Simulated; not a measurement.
Single-point calculation of SiHBr

- system: SiHBr
- method: PBE/6-31G*, RKS, dispersion D4

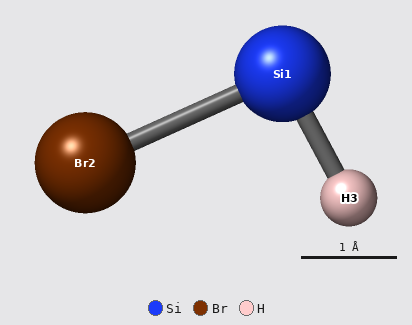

Figure 1. The input geometry (ball-and-stick view, seen on its broad side; atoms are numbered from 1 in the order of the input). Bond lengths as drawn: Br–Si 2.28 Å and H–Si 1.48 Å.

### The input
```yaml
crystal:
  periodic: [false, false, false]
  atoms:
    - {symbol: Si, position_ang: [0.826320, 1.226030, 1.551180]}
    - {symbol: Br, position_ang: [1.955890, 0.580970, -0.319450]}
    - {symbol: H, position_ang: [-0.261480, 0.240200, 1.356550]}
basis:
  gaussian:
    orbitals: "6-31G*"
    ghost_atoms: [{symbol: B, position_ang: [-1.103550, -1.299260, -0.571200]}, {symbol: Cl, position_ang: [-1.417180, -0.747940, -2.017090]}]
total_charge: 0
magnetization: {spin_polarized: false}
hamiltonian: {xc: {name: PBE}, dispersion: d4}
```

Run on 1 thread of Intel Xeon @ 2.50GHz (Skylake/Cascade Lake), 189 GiB of memory available, shared host.

Run as:
```bash
dft run molecule.yaml --threads 1 --pin off --max-ram 2610MiB --events-out events.jsonl --progress --plain --runs-dir runs
```

### Log
```
Functional definition: PBE
  name "PBE"
  parameter kappa = 0.804
  parameter beta = 0.06672455060314922
  exchange = pbe_x(kappa = kappa, mu = beta*pi^2/3)
  correlation = pbe_c(beta = beta)
852 factors; their error is unknown
mean field evaluation 1: about -77916.2204 eV, gradient 1.1e1 eV
mean field evaluation 2: about -77916.2772 eV, gradient 9.2e0 eV
mean field evaluation 4: about -77916.5997 eV, gradient 7.9e-1 eV
mean field evaluation 8: about -77916.5642 eV, gradient 1.1e-1 eV
mean field -77916.56423994 eV, -2863.3809220735 hartree, gradient 5.3e-5 eV, S^2 0.000000; 0 other end points of the search recorded, 0 dependent functions left out
reference -77916.56427030 eV, -2863.3809231892 hartree; 25, 25 occupied and 65, 65 virtual orbitals, 852 factors
Total energy: -77916.62200063 eV, -2863.3830447399 hartree
```

### Summary

- outcome: converged
- total energy: −2863.383045 hartree
- SCF energy: −2863.380923 hartree
- dispersion energy: −0.002122 hartree
- basis functions: 90
- SCF solution under orbital rotations: stable
- wall time: 3.3 s
- peak memory: 0.12 GiB
